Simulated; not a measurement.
# What other settings do to the phonons of HfSi (model cell, started as zinc blende)

Wanted: the effect of changed and faulty phonon settings on HfSi (model cell, started as zinc blende).

Method: DFT r2SCAN, scalar-relativistic, plane waves, PAW.

The structure was built from a prototype and need not be the compound's stable phase.

### Step 1. Set-up

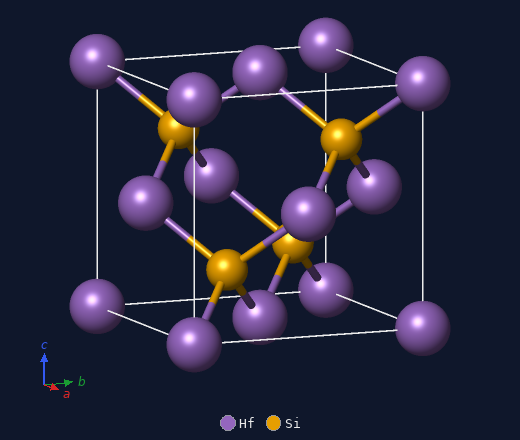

The starting structure, seen slightly off an axis (hafnium purple, silicon orange). This picture shows the conventional cell, with its axes. Bonds to atoms that aren't drawn are left out. Some periodic images of atoms are drawn too.

Structure file:

```cif
data_structure
_symmetry_space_group_name_H-M 'P 1'
_symmetry_Int_Tables_number 1
_cell_length_a 4.2767
_cell_length_b 4.2767
_cell_length_c 4.2767
_cell_angle_alpha 60.000
_cell_angle_beta 60.000
_cell_angle_gamma 60.000
_cell_volume 55.31
loop_
_atom_site_label
_atom_site_type_symbol
_atom_site_fract_x
_atom_site_fract_y
_atom_site_fract_z
_atom_site_occupancy
Hf1 Hf 0.00000 0.00000 0.00000 1
Si2 Si 0.25000 0.25000 0.25000 1
```

### Step 2. Linear response at the zone centre

The cell comes from relaxations at this level that are not shown. The zone centre comes first: it holds the modes that light can see, as far as symmetry allows. The response to a homogeneous field gives the Born charges and the dielectric tensor.

input.yaml reads:

```yaml
crystal:
  lattice:
    - [0.0, 3.0240707983, 3.0240707983]
    - [3.0240707983, 0.0, 3.0240707983]
    - [3.0240707983, 3.0240707983, 0.0]
  atoms:
    - { symbol: Hf, position: [0.0, 0.0, 0.0] }
    - { symbol: Si, position: [0.25, 0.25, 0.25] }
kpoints:
  mp_grid: { grid: [12, 12, 12] }
hamiltonian:
  xc: r2scan
scf:
  occupations: { method: fixed }
output:
  eigenvalues: true
phonons:
  method: dfpt
  dielectric: true
  rigid_motions: translations
```

Started as:

```sh
> dft run input.yaml --threads 4 --pin off --max-ram 7168MiB --backend cpu --events-out ev --progress --plain --runs-dir out
```

Numbers of over 12 decimals in the logs are rounded to 6 here.

Log:

```text
Engine: dft, x86_64-unknown-linux-gnu
Pseudopotentials: kind: paw
Pseudopotential: Hf, paw, valence charge 26, recommended cutoff 500 eV (meta_gga), Hf.paw
Pseudopotential: Si, paw, valence charge 4, recommended cutoff 500 eV (meta_gga), Si.paw
Functional definition: r2SCAN
  parameter k0 = 0.174
  parameter k1 = 0.065
  parameter a1 = 4.9479
  exchange = r2scan_x(k0 = k0, k1 = k1, a1 = a1)
  correlation = r2scan_c
Crystal: 2 atoms, lattice volume = 55.310 Å³
Basis set: ecut = 500 eV, 1411 PW (Γ), exchange–correlation on 160×160×160 points (125 copies of the dense FFT grid, shifted against one another)
Bands: 19, of which v1, the nominal top of the filled ones, is band 15 counted from 1 (14 counted from 0)
Symmetry: 24 space group operations
k-points: 280 of 1728 (irreducible under 4 space group operations, time reversal used)
Non-local potential: Hf, projectors of the file, l = 0: 3, l = 1: 2, l = 2: 2, l = 3: 3
Non-local potential: Si, projectors of the file, l = 0: 2, l = 1: 2, l = 2: 2
PAW form: soft (Blöchl's): semilocal exchange-correlation on the pseudo side does not see the compensation charge
PAW frozen core: Hf, regenerated for the run's functional (the file was generated under x = pbe(κ = 0.804, μ = 0.219515), c = pbe(β = 0.066725))
PAW frozen core: Si, regenerated for the run's functional (the file was generated under x = pbe(κ = 0.804, μ = 0.219515), c = pbe(β = 0.066725))
PAW one-centre angular grid: Hf, 974 points (default); XC on 160 Gauss nodes
PAW one-centre angular grid: Si, 302 points (default); XC on 160 Gauss nodes
Initial density: superposition of atomic densities (neutral atoms: chi_scale 0, normalization atom), corrected by the library's trained network
Initial wavefunctions: pseudopotential atomic-orbital guess
Functional: x = r2scan, c = r2scan; τ floored in thin density (d = 2e-4 eV/Å³)
SCF iter   1: F=—  HF=-16371.208836 eV  |F-HF|=—  |Δ(HF+E_count)|=         —  Δρ=7.25e-3  dr2=3.86e-2  dr2_τ=3.27e-2  ethr=1.77e-3  ⟨swp⟩=5.0  Hψ=21363  notcnv=0  defer=506
preconditioner: auto → none  [insulator: Δε(μ)=0.372 eV  Ē_g=11.971 eV  n_scr=14 (ndim 8)  ℏωp=23.4 eV  f_vac=0.005  ε∞_Penn≈4.8]
SCF iter   2: F=—  HF=-16371.202974 eV  |F-HF|=—  |Δ(HF+E_count)|=   5.86e-3  Δρ=3.20e-3  dr2=5.05e-3  dr2_τ=1.27e-3  ethr=1.29e-4  ⟨swp⟩=2.0  Hψ=12330  notcnv=0  defer=550
SCF iter   3: F=—  HF=-16371.202429 eV  |F-HF|=—  |Δ(HF+E_count)|=   5.44e-4  Δρ=1.64e-3  dr2=1.20e-3  dr2_τ=1.74e-4  ethr=1.68e-5  ⟨swp⟩=2.1  Hψ=10104  notcnv=0  defer=554
SCF iter   4: F=—  HF=-16371.202650 eV  |F-HF|=—  |Δ(HF+E_count)|=   2.21e-4  Δρ=7.66e-4  dr2=3.68e-4  dr2_τ=2.00e-5  ethr=4.01e-6  ⟨swp⟩=3.0  Hψ=9802  notcnv=0  defer=558
SCF iter   5: F=—  HF=-16371.202689 eV  |F-HF|=—  |Δ(HF+E_count)|=   3.91e-5  Δρ=1.45e-4  dr2=9.89e-6  dr2_τ=8.74e-7  ethr=1.23e-6  ⟨swp⟩=2.0  Hψ=6648  notcnv=0  defer=484
SCF iter   6: F=—  HF=-16371.202691 eV  |F-HF|=—  |Δ(HF+E_count)|=   2.02e-6  Δρ=2.45e-5  dr2=1.46e-7  dr2_τ=2.23e-8  ethr=3.30e-8  ⟨swp⟩=2.3  Hψ=8807  notcnv=0  defer=7
SCF iter   7: F=—  HF=-16371.202692 eV  |F-HF|=—  |Δ(HF+E_count)|=   2.68e-7  Δρ=2.77e-6  dr2=4.50e-9  dr2_τ=2.75e-10  ethr=4.85e-10  ⟨swp⟩=2.0  Hψ=8912  notcnv=0
SCF iter   8: F=—  HF=-16371.202692 eV  |F-HF|=—  |Δ(HF+E_count)|=  5.88e-10  Δρ=9.12e-7  dr2=2.56e-10  dr2_τ=9.49e-11  ethr=1.50e-11  ⟨swp⟩=2.0  Hψ=8857  notcnv=0
SCF iter   9: F=-16371.202692 eV  HF=-16371.202692 eV  |F-HF|=1.82e-12  |Δ(HF+E_count)|=  2.58e-10  Δρ=1.09e-7  dr2=5.11e-12  dr2_τ=7.55e-13  ethr=1.00e-12  ⟨swp⟩=7.0  Hψ=31200  notcnv=0
SCF 1 converged in 9 iterations: F = -16371.202692 eV  dr2 = 5.11e-12
  greatest PAW one-centre occupation: 0.998 electrons in one spin orbital (limit 2), on the Hf atom at site 0 (counted from 0), in its partial waves of l = 3
NSCF: frozen V_eff on 11 k-points
DFPT response loops at Γ: preconditioner auto → none (the input reference at scf.mixing.eps_inf says where Resta's filter doesn't serve); β = 0.50; Broyden in place of MSR1
── the response to a field inside a basis, on 12×12×12 k-points: an SCF that follows is theirs, and a resumed run solves both again ──
Bands: 16, of which v1, the nominal top of the filled ones, is band 15 counted from 1 (14 counted from 0)
k-points: 182 of 1728 (irreducible under 6 space group operations, time reversal used)
Initial density: handed on by an earlier stage of this run
Initial wavefunctions: pseudopotential atomic-orbital guess (no wavefunctions were taken with the density)
Eigensolver: Dense (182 Hₖ)
SCF iter   1: F=—  HF=-16371.198907 eV  |F-HF|=—  |Δ(HF+E_count)|=         —  Δρ=5.92e-5  dr2=3.34e-7  dr2_τ=6.03e-7  ethr=1.00e-1
preconditioner: auto → none  [insulator: Δε(μ)=0.343 eV  Ē_g=10.077 eV  n_scr=14 (ndim 8)  ℏωp=23.4 eV  f_vac=0.017  ε∞_Penn≈6.4]
SCF iter   2: F=-16371.198908 eV  HF=-16371.198908 eV  |F-HF|=2.42e-7  |Δ(HF+E_count)|=   1.04e-6  Δρ=2.90e-5  dr2=7.36e-8  dr2_τ=3.23e-8  ethr=1.11e-9
SCF 1 converged in 2 iterations: F = -16371.198908 eV  dr2 = 7.36e-8
DFPT response loops at Γ: mixed as the last ones told, above
WARN: field response: ε∞ stands inside a basis, on 12×12×12 points; the force constants stand on the 12×12×12 k-mesh, whose period is 12.24 times the interband length at k = (0.0000, 0.4167, 0.4167), direct gap 0.486 eV, under 14: take them and everything formed from them as unconverged, and compare with a denser kpoints.mp_grid
SCF converged after 9 iterations
Free energy (F): -16371.202692 eV
Harris-Foulkes:  -16371.202692 eV  (|F-HF|=1.82e-12)
Internal energy: -16371.202692 eV  (E = F + TS)
E sigma→0 (E₀):  -16371.202692 eV
Fermi energy:    8.785057 eV
--- Per-component energies (eV) ---
  E_band       = -250.736445
  E_kinetic    = 460.392261
  E_local      = -7074.748072  (includes V_loc(G=0)·N_el)
  E_nonlocal   = -1222.769465
  E_hartree    = 3244.316958
  E_xc         = -332.719619
  E_vxc        = -339.564298  (∫ρ·V_xc dr)
  E_paw        = -7470.483135  (= ΣΔE_a)
  E_vpaw       = 1421.216931  (= ΣTr[D̂ρ^β])
  E_aug_tail   = 0.000004  (compensation charges beyond the density's cutoff)
  E_vtau       = 16.102262  (kinetic-family band-sum trace: ∫τ·v_τ [+ j·A + Jᵃ·Aᵃ] dr)
  E_ewald      = -3975.436712
  E_core_change = 0.245089  (= ΣΔE_core)
  E_smearing   = -0.000000  (= −TS)
  E_closure    = 0.000000  (closes the sum)
  Σ components = -16371.202692   (vs F -16371.202692, Δ=0.00e0)
--- Band table (eV; the first three rows and the last of 280) ---
  k-point 0: bands = [... 11 lower, 0.3941, 7.5276, 7.5276, 7.5276, 10.8311, 10.8311, 13.5700, 16.0765]
  k-point 1: bands = [... 11 lower, 0.4724, 7.4024, 7.5644, 7.5644, 10.7913, 10.7913, 13.8014, 15.5972]
  k-point 2: bands = [... 11 lower, 0.6967, 7.0921, 7.6599, 7.6599, 10.7216, 10.7216, 14.1530, 14.7240]
  k-point 279: bands = [... 11 lower, 2.4446, 6.7510, 6.8445, 8.6358, 9.1925, 10.8003, 11.6290, 12.5080]
--- Phonons (Γ-DFPT): 2 representative perturbations + reference, on 280 of 1728 k-points (Σ response iterations 13) ---
  k mesh reduced under 4 symmetry operations, with k and −k counted as one. Each operation leaves every solved perturbation unchanged. A smaller set is not considered because the functional reads the kinetic-energy density
  ASR residual: 4.438e-5 → 0.000e0 eV/Å²; symmetrization residual: 4.672e-6 eV/Å²
  ASR residual per site (eV/Å²): 4.44e-5 1.67e-5
  Γ frequencies (cm⁻¹): 0.00 0.00 0.00 305.89 305.89 305.89
  ε∞ (high-frequency dielectric tensor):
       20.779501    -0.000000     0.000000
       -0.000000    20.779501    -0.000000
        0.000000    -0.000000    20.779501
  ε⁰ (static dielectric tensor: ions relaxed, cell fixed):
       27.588212     0.000000    -0.000000
        0.000000    27.588212    -0.000000
       -0.000000    -0.000000    27.588212
  ε⁰ − ε∞ (ionic part):
        6.808712     0.000000    -0.000000
        0.000000     6.808712    -0.000000
       -0.000000    -0.000000     6.808712
  softest optical mode at Γ: 305.89 cm⁻¹; the repairs (sum rule, projections) moved no ω² at Γ by more than (0.66 cm⁻¹)²
  Born effective charges Z* (e; rows j = field, columns β = displacement):
    site 0:
         4.16860    0.00000   -0.00000
         0.00000    4.16860    0.00000
        -0.00000    0.00000    4.16860
    site 1:
        -4.16860   -0.00000    0.00000
        -0.00000   -4.16860   -0.00000
         0.00000   -0.00000   -4.16860
  Z* charge neutrality: 1.685e-3 e pre-enforcement
  solved inside a basis spanned on kpoints, on 12×12×12 k-points, its susceptibility summed on 16×16×16: ε∞ is read to err by 9.2e-2, Z* by 3.2e-2 e (field_mesh: kpoints solves on kpoints); Z* is corrected for what the basis lacks
  optical modes at Γ without the LO–TO term, one row a degenerate level:
      ω (cm⁻¹)  modes    IR ((D/Å)²/amu)
        305.89      3            49.5625
  optical modes at Γ + LO–TO along q̂ = [1.0000, 0.0000, 0.0000]:
      ω (cm⁻¹)  modes    IR ((D/Å)²/amu)
        305.89      2            33.0417
        352.46      1            16.5208
  optical modes at Γ + LO–TO along q̂ = [0.0000, 1.0000, 0.0000]:
      ω (cm⁻¹)  modes    IR ((D/Å)²/amu)
        305.89      2            33.0417
        352.46      1            16.5208
  optical modes at Γ + LO–TO along q̂ = [0.0000, 0.0000, 1.0000]:
      ω (cm⁻¹)  modes    IR ((D/Å)²/amu)
        305.89      2            33.0417
        352.46      1            16.5208
```

It took 78 s on 4 threads of AMD EPYC 9R45, shared host; peak memory 2.5 GiB.

This step gave:

| Quantity | Value |
| --- | --- |
| gap on the k-mesh | 0.3160 eV |
| volume per atom | 27.66 Å³ |
| sum-rule residual before enforcement | 4.44e-5 eV/Å² |
| miss of the charge sum rule | 0.001685 e |
| estimated error of the dielectric tensor | 0.09210 |
| estimated error of the Born charges | 0.03216 e |
| point group | -43m |
| highest optical mode at the zone centre (no LO-TO term) | 305.9 cm⁻¹ |
| lowest optical zone-centre mode | 305.9 cm⁻¹ |
| mean high-frequency dielectric constant | 20.78 |
| largest Born charge (third of the trace) | 4.169 e |
| mean static dielectric constant | 27.59 |
| top of the zone-centre spectrum with the field | 352.5 cm⁻¹ |

Without the LO-TO term. Patterns of degenerate modes are one choice out of their space. The modes at Γ (shares of kinetic energy by element, %):

| mode | frequency (cm⁻¹) | symmetry | Hf % | Si % |
| --- | --- | --- | --- | --- |
| 1 | 0.0 | acoustic | 86 | 14 |
| 2 | 0.0 | acoustic | 86 | 14 |
| 3 | 0.0 | acoustic | 86 | 14 |
| 4 | 305.9 | T2 | 14 | 86 |
| 5 | 305.9 | T2 | 14 | 86 |
| 6 | 305.9 | T2 | 14 | 86 |

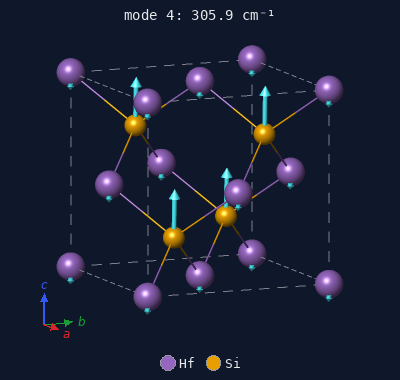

Displacement patterns of mode 4 at Γ; arrows are exaggerated. Bonds to atoms that aren't drawn are left out. Some periodic images of atoms are drawn too.

Before it was imposed, the acoustic sum rule was missed by 4.4e-5 eV/Å² and the charge sum rule by 0.0017 e. Small misses are needed for a sound result but don't prove that mesh and cutoff are converged. The lowest optical mode is real, 306 cm⁻¹.

The log warns of the k mesh: “the force constants stand on the 12×12×12 k-mesh, whose period is 12.24 times the interband length at k = (0.0000, 0.4167, 0.4167), direct gap 0.486 eV, under 14: take them and everything formed from them as unconverged”.

### Step 3. Response at finite wavevector

Stability and thermal properties need the whole zone. Linear response on a 4×4×4 q mesh gives force constants as far as a supercell of that size would, and the tensors from the zone-centre run are typed in so that the long-range dipole term is interpolated apart.

input.yaml, the sections that differ from step 2:

```yaml
phonons:
  method: dfpt
  qmesh: [4, 4, 4]
  temperatures: { t_max: 1000, t_step: 50 }
  qpath:
    path:
      - [[0.0, 0.0, 0.0], [-0.5, -0.5, 0.0], [-0.375, -0.375, 0.25]]
      - [[-0.375, 0.0, 0.375], [0.0, 0.0, 0.0], [0.0, 0.0, 0.5], [-0.5, -0.25, 0.25], [-0.5, -0.5, 0.0]]
    npoints: 10
  non_analytic_term:
    high_frequency_dielectric_tensor: [[20.7795, 0.0, 0.0], [0.0, 20.7795, 0.0], [0.0, 0.0, 20.7795]]
    born_effective_charges:
      - { species: Hf, tensor: [[4.1686, 0.0, 0.0], [0.0, 4.1686, 0.0], [0.0, 0.0, 4.1686]] }
      - { species: Si, tensor: [[-4.1686, 0.0, 0.0], [0.0, -4.1686, 0.0], [0.0, 0.0, -4.1686]] }
    source: "zone-centre run at this cell"
# crystal, kpoints, hamiltonian, scf, output: as in step 2
```

Log:

```text
Warning: phonons: the dynamical matrix that this run interpolates holds no multipole term above the dipole-dipole one, and a site of this crystal is no centre of inversion, so its interpolated transverse optical and acoustic branches and sound speeds can stay off near Gamma, and the density of states and the thermodynamics with them. What a run solves at a wave vector of phonons.qpoints, Gamma apart, where the deck admits one, is free of this, and under fd what a larger phonons.supercell samples
[...]
Crystal: 2 atoms, lattice volume = 55.310 Å³
Basis set: ecut = 500 eV, 1411 PW (Γ), exchange–correlation on 160×160×160 points (125 copies of the dense FFT grid, shifted against one another)
Bands: 19, of which v1, the nominal top of the filled ones, is band 15 counted from 1 (14 counted from 0)
Symmetry: 24 space group operations
k-points: 280 of 1728 (irreducible under 4 space group operations, time reversal used)
[...]
SCF iter   1: F=—  HF=-16371.208836 eV  |F-HF|=—  |Δ(HF+E_count)|=         —  Δρ=7.25e-3  dr2=3.86e-2  dr2_τ=3.27e-2  ethr=1.77e-3  ⟨swp⟩=5.0  Hψ=21363  notcnv=0  defer=506
[...]
SCF iter   9: F=-16371.202692 eV  HF=-16371.202692 eV  |F-HF|=1.82e-12  |Δ(HF+E_count)|=  2.56e-10  Δρ=1.09e-7  dr2=5.11e-12  dr2_τ=7.55e-13  ethr=1.00e-12  ⟨swp⟩=5.3  Hψ=32696  notcnv=0
SCF 1 converged in 9 iterations: F = -16371.202692 eV  dr2 = 5.11e-12
[...]
NSCF: frozen V_eff on 72 k-points
[...]
DFPT response loops at q = (0, 0, 0.25) (fractional): preconditioner auto → Resta (q_TF=auto, 2.464 Å⁻¹)  ε∞=13.8 (no band partly filled); β = 1.00, the filter's whole step (`scf.mixing.beta` (0.50) is not read by the response loops at its default; to damp them type it under 1.00, their step now; it binds the ground state too); Broyden in place of MSR1
[...]
SCF converged after 9 iterations
Free energy (F): -16371.202692 eV
[...]
Internal energy: -16371.202692 eV  (E = F + TS)
E sigma→0 (E₀):  -16371.202692 eV
Fermi energy:    8.785057 eV
[...]
--- Band table (eV; the first three rows and the last of 280) ---
  k-point 0: bands = [... 11 lower, 0.3941, 7.5276, 7.5276, 7.5276, 10.8311, 10.8311, 13.5700, 16.0765]
  k-point 1: bands = [... 11 lower, 0.4724, 7.4024, 7.5644, 7.5644, 10.7913, 10.7913, 13.8014, 15.5972]
  k-point 2: bands = [... 11 lower, 0.6967, 7.0921, 7.6599, 7.6599, 10.7216, 10.7216, 14.1530, 14.7240]
  k-point 279: bands = [... 11 lower, 2.4446, 6.7510, 6.8445, 8.6358, 9.1925, 10.8003, 11.6290, 12.5080]
[...]
ASR residual: 4.438e-5 → 0.000e0 eV/Å²; symmetrization residual: 4.658e-6 eV/Å²
  ASR residual per site (eV/Å²): 4.44e-5 1.67e-5
  Γ frequencies (cm⁻¹): 0.00 0.00 0.00 305.89 305.89 305.89
--- Phonons (arbitrary-q DFPT): 8 irreducible q on the 4×4×4 mesh ---
  q = [0.0000, 0.0000, 0.0000] (star 1, of the zone-centre solve; hermiticity 1.12e-6, symmetrization 8.72e-13): -0.00 0.00 0.00 305.89 305.89 305.89
  q = [0.0000, 0.0000, 0.2500] (star 8, 2 solved perturbations on 936 of 1728 k-point pairs; hermiticity 1.82e-7, symmetrization 4.30e-12): -3.29 -3.29 77.78 300.68 300.68 345.21
[...]
q = [0.0000, 0.2500, 0.2500] (star 6, 4 solved perturbations in 1608 linear systems a pass and spin channel, the states on 510 of 1728 k-point pairs; hermiticity 2.59e-6, symmetrization 2.42e-13): 17.77 17.77 83.53 292.48 292.48 345.90
[...]
sum rule: each row above includes the acoustic sum rule's correction from the zone centre's row sums; it moved no ω² by more than (0.40 cm⁻¹)²
  mesh force constants: q→R imaginary residual 2.37e-18; ASR residual 4.438e-5 → 0.000e0 eV/Å²; symmetrization residual 5.329e-15 eV/Å²
  interpolated dispersion: 63 rows × 6 modes
  density of states and harmonic sums: on the 20×20×20 q-mesh, interpolated from the force constants of a 4×4×4 supercell (with the dipole–dipole term of supplied tensors)
  largest difference from the sums on the solved wave vectors: F 5.32e-2 eV, S 6.77e-5 and C_V 1.45e-5 eV/K
  zero-point energy: 0.066615 eV/cell   skipped modes (ω ≤ 0): 53, of them read as no rigid motion or as one in doubt: 50 (1.285e-1 modes/cell left out, lowest -16.87 cm⁻¹)   left out of the sums: 2.15e-2 of the cell's modes: C_V's classical limit lies that fraction below 3 k_B per atom; for a crystal, a wire or a layer, F and S can be off by more, and a phonons.interpolated_qmesh denser along its periods is the remedy for the sampling
```

The job ended after 16 min (4 threads; peak memory 5.3 GiB; 61 min of CPU time).

Numbers from this step:

* lowest frequency on the path: -16.96 cm⁻¹
* highest frequency on the path or at a solved wavevector: 352.5 cm⁻¹
* lowest mode on the q mesh (acoustic modes at Γ apart): -3.29 cm⁻¹

Frequencies (cm⁻¹) solved at each irreducible wavevector; negative means imaginary. Frequencies by wavevector, by row:

| q in reciprocal lattice units | star | mode 1 | mode 2 | mode 3 | mode 4 | mode 5 | mode 6 |
| --- | --- | --- | --- | --- | --- | --- | --- |
| 0 0 0 | 1 | 0 | 0 | 0 | 305.9 | 305.9 | 305.9 |
| 0 0 0.25 | 8 | -3.3 | -3.3 | 77.8 | 300.7 | 300.7 | 345.2 |
| 0 0 -0.5 | 4 | 19.2 | 19.2 | 111.7 | 296.5 | 296.5 | 330.6 |
| 0 0.25 0.25 | 6 | 17.8 | 17.8 | 83.5 | 292.5 | 292.5 | 345.9 |
| 0 0.25 -0.5 | 24 | 27.6 | 38.4 | 117.4 | 286.4 | 288.6 | 327.9 |
| 0 0.25 -0.25 | 12 | 17.9 | 40.3 | 108 | 291.7 | 293.5 | 331.4 |
| 0 -0.5 -0.5 | 3 | 31.7 | 31.7 | 131.1 | 278.3 | 278.3 | 322.4 |
| 0.25 -0.5 -0.25 | 6 | 39.5 | 42.5 | 124.7 | 275.6 | 286 | 322.3 |

Symmetry leaves 8 wavevectors to solve. The lowest mode among them, the acoustic zeros apart, lies at q = (0, 0, 0.25) and is slightly imaginary, 3.3i cm⁻¹, too near zero to call. Between them the interpolated path dips to 17i cm⁻¹.

### Step 4. Test: Raman by displacements

The change under test: Raman by displacements. Against the base run the input also has its own field response in place of the typed tensors and a cap on SCF iterations.

input.yaml, the sections that differ from step 3:

```yaml
scf:
  occupations: { method: fixed }
  max_iter: 60
phonons:
  method: fd
  dielectric: true
  rigid_motions: translations
  supercell: [1, 1, 1]
  raman: true
# crystal, kpoints, hamiltonian, output: as in step 3
```

Log:

```text
Error: invalid value for `phonons.raman`: set with method: fd — Raman tensors are formed of the response to a field inside a basis, which finite displacements do not solve; remove raman or use method: dfpt
```

Elapsed: 0.02 s, on 4 threads; peak memory 0.039 GiB.

The program refused the input before any cycle.

The program's message: “Error: invalid value for `phonons.raman`: set with method: fd — Raman tensors are formed of the response to a field inside a basis, which finite displacements do not solve; remove raman or use method: …”

The fault put into the input: Raman tensors asked of finite displacements.

(Part 1 of 2 ends here.)

[Logs are printed without paths, hosts, clocks, repeated set-up lines and the standing remarks that a program may print on its own settings, such as how far it seeks lower states.]

[Hosts, paths, dates, database ids (printed as entryN), source tags and the programs' standing remarks are cut or masked in the printed files.]
